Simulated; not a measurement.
GaAs: single-point calculation

The run: single-point calculation of GaAs (F-43m, 2 atoms in the cell). Method and program: DFT PBE0, scalar-relativistic, plane waves, PAW, no spin polarisation.

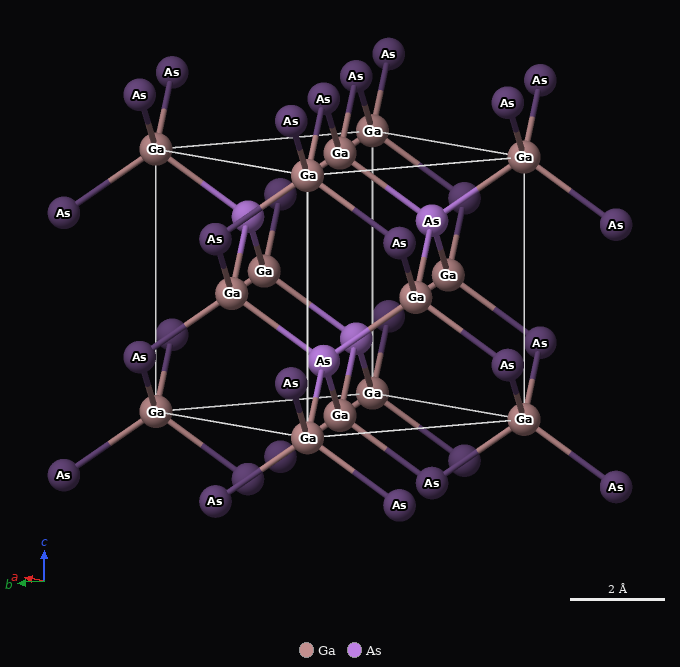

*The structure as given in the input (ball-and-stick view of the cell 4 times as large as that of the calculation, set on its symmetry axes, seen at an oblique angle; neighbours outside the cell are drawn fainter).*

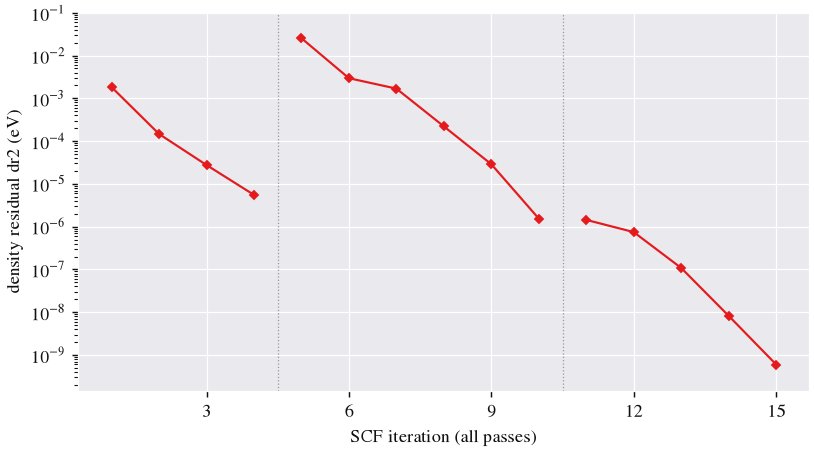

*Convergence of the self-consistent field: density residual dr2 against the SCF iteration. The run starts with a semilocal functional; after that each stretch between dotted lines is one SCF of the hybrid functional between two exact rebuilds of the exchange operator by the outer loop. Early passes are stopped at a loose threshold.*

The passes take 4, 6 and 5 iterations.

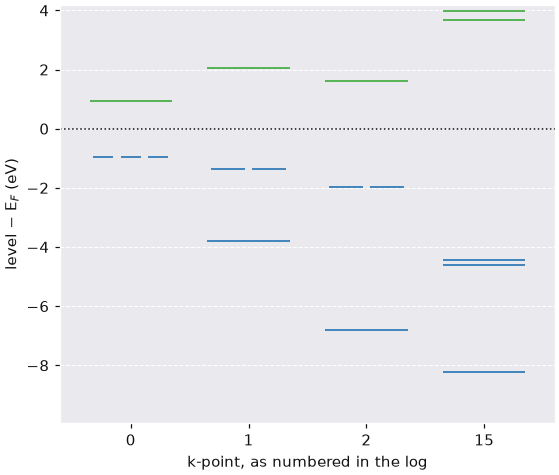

*Kohn–Sham levels near the Fermi level (dotted) at the few k-points that the log prints; levels within 0.02 eV of each other stand side by side.*

Among these points the highest filled and lowest empty levels are 1.90 eV apart, which is the gap on the mesh.

The input and output of the run follow.

**Input file**
```yaml
crystal:
  lattice:
    - [0.0, 2.8382909708, 2.8382909708]
    - [2.8382909708, 0.0, 2.8382909708]
    - [2.8382909708, 2.8382909708, 0.0]
  atoms:
    - { symbol: Ga, position: [0.0, 0.0, 0.0] }
    - { symbol: As, position: [0.25, 0.25, 0.25] }
basis:
  ecutwfc: 420
kpoints:
  mp_grid: { grid: [6, 6, 6] }
hamiltonian:
  xc: pbe0
scf:
  occupations: { method: gaussian, width: 0.05 }
output:
  forces: true
  stress: true
  eigenvalues: true
```

Command:
```bash
dft run input.yaml --threads 4 --pin off --max-ram 12288MiB --backend cpu --events-out ev --progress --plain --runs-dir out
```

**The program's output**
```
Warning: output.stress: scf.convergence.dr2_threshold = 1e-7 eV (the SCF's general default) is looser than the 2e-10 eV advised for a printed stress (1e-10 eV for each atom of the cell: 2). What an SCF threshold leaves in a stress goes as its square root, and in the free energy as the threshold itself, and one threshold admits the most on a small cell: of the crystals measured, under no hybrid functional and no lock of the moments, on runs that ended without the residual-converged pass, on stresses that held no estimate of that error, the worst erred by over 100 MPa in a component at 1e-7 eV an atom and by under 5 at 1e-10. Set scf.convergence.dr2_threshold to 2e-10 eV or tighter. The threshold is an SCF's pass mark: one that does not reach it within its budget of iterations ends unconverged, or closes short of it on a stop that the run arms, and scf.convergence.dr2_threshold's page says what that costs each kind of run
Warning: output.stress: scf.exx.energy_threshold = 1e-6 eV is looser than the 2e-8 eV advised for a stress under a hybrid functional (1e-8 eV for each atom of the cell: 2). Every SCF of the exchange loop can meet its threshold on dr2 while the loop round them stops early: no threshold on dr2 bounds what that leaves in the stress. Set scf.exx.energy_threshold to 2e-8 eV or tighter. The threshold is the loop's pass mark: a loop that does not reach it within its budget of cycles ends unconverged, and scf.exx.energy_threshold's page has the law
Engine: dft, aarch64-unknown-linux-gnu
Pseudopotentials: kind: paw
Pseudopotential: Ga, paw, valence charge 13, recommended cutoff 420 eV (normal), Ga.paw
Pseudopotential: As, paw, valence charge 15, recommended cutoff 420 eV (normal), As.paw
Functional definition: PBE0
  parameter a = 0.25
  parameter kappa = 0.804
  parameter beta = 0.06672455060314922
  exchange = (1 - a)*pbe_x(kappa = kappa, mu = beta*pi^2/3) + a*exact_x
  correlation = pbe_c(beta = beta)
Crystal: 2 atoms, lattice volume = 45.730 Å³
Basis set: ecut = 420 eV, 893 PW (Γ), exchange–correlation on 54×54×54 points (8 copies of the dense FFT grid, shifted against one another)
Bands: 18, of which v1, the nominal top of the filled ones, is band 14 counted from 1 (13 counted from 0)
Symmetry: 24 space group operations
Space group: F-43m (ITA 216), of the structure as read, at distance tolerance 3.6e-5 Å
k-points: 16 of 216 (time reversal used)
Non-local potential: Ga, projectors of the file, l = 0: 2, l = 1: 2, l = 2: 3, l = 3: 1
Non-local potential: As, projectors of the file, l = 0: 2, l = 1: 2, l = 2: 3, l = 3: 1
PAW form: soft (Blöchl's): semilocal exchange-correlation on the pseudo side does not see the compensation charge
PAW frozen core: Ga, regenerated for the run's functional, and the local potential with it (the file was generated under x = pbe(κ = 0.804, μ = 0.2195149727645171), c = pbe(β = 0.06672455060314922))
PAW frozen core: As, regenerated for the run's functional, and the local potential with it (the file was generated under x = pbe(κ = 0.804, μ = 0.2195149727645171), c = pbe(β = 0.06672455060314922))
PAW one-centre angular grid: Ga, 590 points (default); XC on 64 Gauss nodes
PAW one-centre angular grid: As, 590 points (default); XC on 64 Gauss nodes
Initial density: superposition of atomic densities (neutral atoms: chi_scale 0, normalization atom), corrected by the library's trained network
Initial wavefunctions: pseudopotential atomic-orbital guess
Functional: x = pbe(κ = 0.804, μ = 0.2195149727645171), c = pbe(β = 0.06672455060314922), warm-up for x = 0.75 pbe(κ = 0.804, μ = 0.2195149727645171) + 0.25 exact, c = pbe(β = 0.06672455060314922)
SCF iter   1: F=—  HF=-8639.824804 eV  |F-HF|=—  |Δ(HF+E_count)|=         —  Δρ=1.44e-3  dr2=1.83e-3  ethr=1.77e-3  ⟨swp⟩=5.9  Hψ=1111  notcnv=0
preconditioner: auto → none  [insulator: Δε(μ)=0.420 eV  Ē_g=15.434 eV  σ=0.050 eV  W_gap=1.00  n_scr=14 (ndim 8)  ℏωp=23.3 eV  f_vac=0.094  D(μ)=0.00/eV (n_scr^D=0)]
iter 2 solved again at ethr=5.11e-7 eV; its pass at ethr=6.54e-6 eV (dr2=1.43e-4 eV) is discarded
SCF iter   2: F=—  HF=-8639.824552 eV  |F-HF|=—  |Δ(HF+E_count)|=   2.52e-4  Δρ=4.38e-4  dr2=1.47e-4  ethr=5.11e-7  ⟨swp⟩=3.0  Hψ=1347  notcnv=0
SCF iter   3: F=—  HF=-8639.824550 eV  |F-HF|=—  |Δ(HF+E_count)|=   2.00e-6  Δρ=2.25e-4  dr2=2.76e-5  ethr=5.11e-7  ⟨swp⟩=3.0  Hψ=732  notcnv=0
SCF iter   4: F=-8639.824571 eV  HF=-8639.824570 eV  |F-HF|=4.14e-7  |Δ(HF+E_count)|=   2.00e-5  Δρ=9.94e-5  dr2=5.53e-6  ethr=9.86e-8  ⟨swp⟩=3.0  Hψ=630  notcnv=0
SCF 1 stopped early in 4 iterations: F = -8639.824571 eV  dr2 = 5.53e-6
  greatest PAW one-centre occupation: 0.999 electrons in one spin orbital (limit 2), on the As atom at site 1 (counted from 0), in its partial waves of l = 2
Initial density: handed on by an earlier stage of this run
Initial wavefunctions: those handed on with the density
Functional: x = 0.75 pbe(κ = 0.804, μ = 0.2195149727645171) + 0.25 exact, c = pbe(β = 0.06672455060314922)
Frozen-core exchange: fock
SCF iter   1: F=—  HF=-8641.588160 eV  |F-HF|=—  |Δ(HF+E_count)|=         —  Δρ=1.21e-2  dr2=2.55e-2  ethr=1.98e-7  ⟨swp⟩=6.7  Hψ=1501  notcnv=0
preconditioner: auto → none  [insulator: Δε(μ)=1.755 eV  Ē_g=18.888 eV  σ=0.050 eV  W_gap=1.00  n_scr=14 (ndim 8)  ℏωp=23.3 eV  f_vac=0.084  D(μ)=0.00/eV (n_scr^D=0)]
SCF iter   2: F=—  HF=-8641.572025 eV  |F-HF|=—  |Δ(HF+E_count)|=   1.61e-2  Δρ=2.87e-3  dr2=2.96e-3  ethr=1.98e-7  ⟨swp⟩=5.0  Hψ=1086  notcnv=0
SCF iter   3: F=—  HF=-8641.584296 eV  |F-HF|=—  |Δ(HF+E_count)|=   1.23e-2  Δρ=3.29e-3  dr2=1.69e-3  ethr=1.98e-7  ⟨swp⟩=4.5  Hψ=1049  notcnv=0
SCF iter   4: F=—  HF=-8641.584104 eV  |F-HF|=—  |Δ(HF+E_count)|=   1.91e-4  Δρ=1.12e-3  dr2=2.21e-4  ethr=1.98e-7  ⟨swp⟩=4.0  Hψ=833  notcnv=0
SCF iter   5: F=—  HF=-8641.584456 eV  |F-HF|=—  |Δ(HF+E_count)|=   3.52e-4  Δρ=3.03e-4  dr2=2.88e-5  ethr=1.98e-7  ⟨swp⟩=4.0  Hψ=765  notcnv=0
SCF iter   6: F=-8641.584447 eV  HF=-8641.584447 eV  |F-HF|=2.85e-7  |Δ(HF+E_count)|=   9.21e-6  Δρ=2.02e-5  dr2=1.54e-6  ethr=7.55e-8  ⟨swp⟩=3.0  Hψ=655  notcnv=0
SCF 2 stopped early in 6 iterations: F = -8641.584447 eV  dr2 = 1.54e-6
hybrid outer 1: dexx = +1.464e-2 eV, tail = 7.93e-5 eV
Frozen-core exchange: fock
SCF iter   1: F=—  HF=-8641.584603 eV  |F-HF|=—  |Δ(HF+E_count)|=         —  Δρ=6.75e-5  dr2=1.44e-6  ethr=1.42e-6  ⟨swp⟩=3.9  Hψ=653  notcnv=0
preconditioner: auto → none  [insulator: Δε(μ)=1.902 eV  Ē_g=18.736 eV  σ=0.050 eV  W_gap=1.00  n_scr=14 (ndim 8)  ℏωp=23.3 eV  f_vac=0.082  D(μ)=0.00/eV (n_scr^D=0)]
SCF iter   2: F=—  HF=-8641.584606 eV  |F-HF|=—  |Δ(HF+E_count)|=   2.82e-6  Δρ=4.46e-5  dr2=7.45e-7  ethr=4.14e-9  ⟨swp⟩=4.1  Hψ=946  notcnv=0  defer=1
SCF iter   3: F=—  HF=-8641.584606 eV  |F-HF|=—  |Δ(HF+E_count)|=   1.70e-7  Δρ=1.83e-5  dr2=1.08e-7  ethr=2.28e-9  ⟨swp⟩=3.0  Hψ=546  notcnv=0
SCF iter   4: F=—  HF=-8641.584606 eV  |F-HF|=—  |Δ(HF+E_count)|=   1.11e-7  Δρ=5.20e-6  dr2=8.20e-9  ethr=3.47e-10  ⟨swp⟩=3.2  Hψ=716  notcnv=0  defer=1
SCF iter   5: F=-8641.584606 eV  HF=-8641.584606 eV  |F-HF|=3.47e-10  |Δ(HF+E_count)|=   6.47e-9  Δρ=1.05e-6  dr2=5.97e-10  ethr=2.83e-11  ⟨swp⟩=3.9  Hψ=850  notcnv=0  defer=1
SCF 3 converged in 5 iterations: F = -8641.584606 eV  dr2 = 5.97e-10
  Residual-converged pass: ⟨swp⟩=2.0  Hψ=461  notcnv=0  max |occ|·‖R‖ = 2.4e-6 eV (tolerance 2.4e-6 eV)  dr2=5.98e-10  dr2_onsite=1.69e-10  max |Δocc| = 1.2e-166
hybrid outer 2: dexx = +1.961e-6 eV, tail = 5.33e-8 eV, Δε = 3.85e-3 eV (about 1.52e-4 eV left of the loop's levels)
hybrid SCF converged: 2 outer / 11 inner (+4 warm-up), last move |dexx| = 1.96e-6 eV, tail = 5.33e-8 eV
Stability not checked: this state was not tested for a lower state beside it, because the functional holds exact exchange (a hybrid, or Hartree-Fock), whose exchange loop this test does not read (fock_operator; see scf.lower_state_search)
Free energy (F): -8641.584606 eV
Frozen-core exchange: fock
Harris-Foulkes:  -8641.584606 eV  (|F-HF|=3.47e-10)
Internal energy: -8641.584606 eV  (E = F + TS)
E sigma→0 (E₀):  -8641.584606 eV
Fermi energy:    8.250214 eV
--- Per-component energies (eV) ---
  E_band       = -402.819026
  E_kinetic    = 217.446302
  E_local      = -3937.611853  (includes V_loc(G=0)·N_el)
  E_nonlocal   = -243.986019
  E_hartree    = 1986.413225
  E_xc         = -113.714540
  E_vxc        = -105.400340  (∫ρ·V_xc dr)
  E_exx        = -120.932723  (= α·E_x^exact, valence–valence)
  E_paw        = -3740.622390  (= ΣΔE_a)
  E_vpaw       = -64.228892  (= ΣTr[D̂ρ^β])
  E_aug_tail   = -0.000123  (compensation charges beyond the density's cutoff)
  E_ewald      = -2687.849386
  E_core_change = -0.727099  (= ΣΔE_core)
  E_smearing   = -0.000000  (= −TS)
  E_closure    = 0.000000  (closes the sum)
  Σ components = -8641.584606   (vs F -8641.584606, Δ=1.82e-12)
--- Forces (eV/Å), atoms counted from 1 ---
  atom   1  Ga     0.00000000     0.00000000    -0.00000000
  atom   2  As     0.00000000    -0.00000000     0.00000000
  max |Σ_I F_I| component: 2.22e-16 eV/Å
--- Stress (GPa, compression-positive) ---
        0.000331      -0.000000      -0.000000
       -0.000000       0.000331       0.000000
       -0.000000       0.000000       0.000331
  P = ⅓ Tr σ = 0.0003 GPa (0.003 kbar)
--- Band table (eV; the first three rows and the last of 16) ---
  k-point 0: bands = ["-31.3232", "-31.3232", "-31.3232", "-31.3123", "-31.3123", "-10.2114", "-10.2114", "-10.2114", "-10.1331", "-10.1331", "-6.6834", "7.2974", "7.2974", "7.2974", "9.2016", "12.4918", "12.4918", "12.4918"]
  k-point 1: bands = ["-31.3231", "-31.3230", "-31.3230", "-31.3123", "-31.3123", "-10.2243", "-10.2062", "-10.2062", "-10.1335", "-10.1335", "-6.3442", "4.4579", "6.8945", "6.8945", "10.3113", "13.0766", "13.0766", "13.4694"]
  k-point 2: bands = ["-31.3229", "-31.3226", "-31.3226", "-31.3121", "-31.3121", "-10.2490", "-10.1973", "-10.1973", "-10.1325", "-10.1325", "-5.4570", "1.4394", "6.2940", "6.2940", "9.8694", "13.5090", "13.5090", "16.1979"]
  k-point 15: bands = ["-31.3232", "-31.3221", "-31.3216", "-31.3124", "-31.3117", "-10.2811", "-10.1800", "-10.1713", "-10.1465", "-10.1280", "-3.9378", "0.0118", "3.6469", "3.8263", "11.9389", "12.2168", "16.0945", "16.3919"]
```

**Results in brief**

```tsv
quantity	value
outcome	converged
space group (tolerance 0.01 Å)	F-43m (216)
electrons treated	28
free energy	−8641.5846 eV
Fermi energy	8.250 eV
gap on the k-point mesh	1.90 eV
pressure	0.00 GPa
largest force (length of the vector)	under 0.001 eV/Å
hardware	4 threads of Arm Neoverse V2, 24 GiB of memory available, shared host
wall time	12 s (CPU time 44 s)
peak memory	1.5 GiB
```

**Remarks**

The program warns: the exchange loop's threshold is looser than advised for the stress; the SCF threshold is looser than advised for the printed stress.
